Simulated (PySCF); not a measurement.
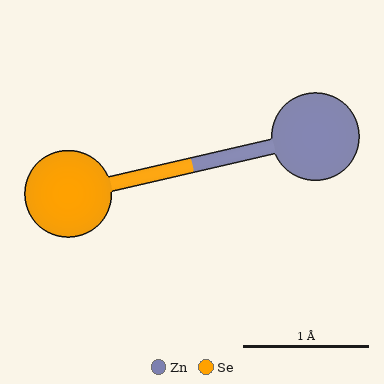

A diatomic species, drawn at its PW91/STO-3G (UKS) bond length. State: charge +1, quartet. Singly occupied orbitals: π↑ σ↑ δ↑. Program: PySCF 2.14.0; non-relativistic.

Give the equilibrium distance and the harmonic wavenumber with CCSD(T)/STO-3G (UHF); CCSD/STO-3G (UHF); PW91/STO-3G (UKS); revPBE/STO-3G (UKS).

The species is ZnSe(+).

```tsv
level	r_e (Å)	ω_e (cm⁻¹)
CCSD(T)/STO-3G (UHF)	2.339	344
CCSD/STO-3G (UHF)	2.326	364
PW91/STO-3G (UKS)	2.047	460
revPBE/STO-3G (UKS)	2.057	454
```

The run warned: fragment energies failed; the curve is not smooth near the minimum.
